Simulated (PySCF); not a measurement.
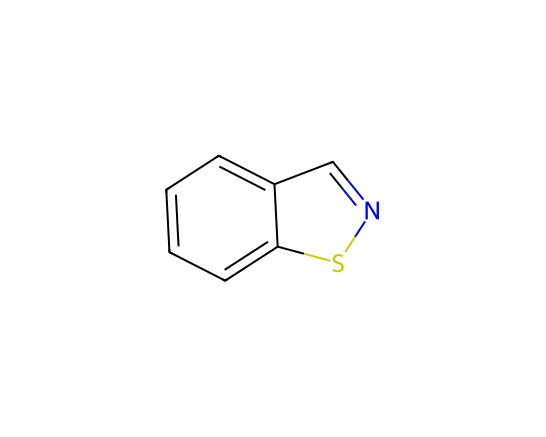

Simulated data, not a measurement (program: PySCF).

### Write the SMILES.

c1ccc2sncc2c1

### What is the molecular formula?

C7H5NS.

### An optimisation with PBE0-D3(BJ)/def2-SVP gave a structure of which point group?

Cs.

The PBE0-D3(BJ)/def2-SVP geometry optimisation behind this (14 atoms in its input) took 72 s of wall time on one thread (processor not recorded).
